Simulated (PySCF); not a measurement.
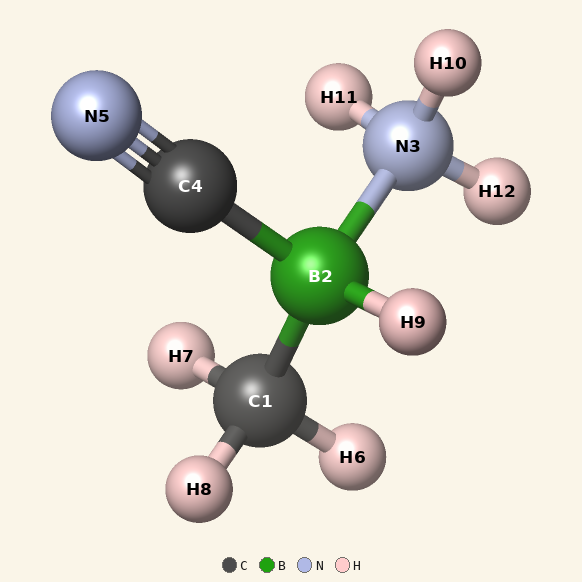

Computed geometry: PBE0-D3(BJ)/def2-SVP optimisation. No frequency run is at hand to confirm it as a minimum. Level of theory: B3LYP/pcJ-1 indirect spin-spin coupling, non-relativistic, gas phase (PySCF 2.14.0). Isotopes: 11B, 13C, 1H, 15N.

Give the spin–spin coupling constants of these pairs, with the number of bonds between them: B2/C4, N3/H12, N3/H10, C4/N5, B2/H12, B2/H8, B2/H6, B2/H7, N3/C4, C1/N5, N3/H8, N3/H7.

| pair | bonds apart | J (Hz) |
| --- | --- | --- |
| B2, C4 | 1 | 73.0 |
| N3, H12 | 1 | −72.4 |
| N3, H10 | 1 | −73.3 |
| C4, N5 | 1 | −16.2 |
| B2, H12 | 2 | −2.0 |
| B2, H8 | 2 | −4.0 |
| B2, H6 | 2 | −4.8 |
| B2, H7 | 2 | −5.7 |
| N3, C4 | 2 | −1.9 |
| C1, N5 | 3 | −0.5 |
| N3, H8 | 3 | −8.9 |
| N3, H7 | 3 | −1.7 |

Cost: the B3LYP/pcJ-1 indirect spin-spin coupling run behind this (12 atoms in its input) took 16 s of wall time on one thread (processor not recorded).
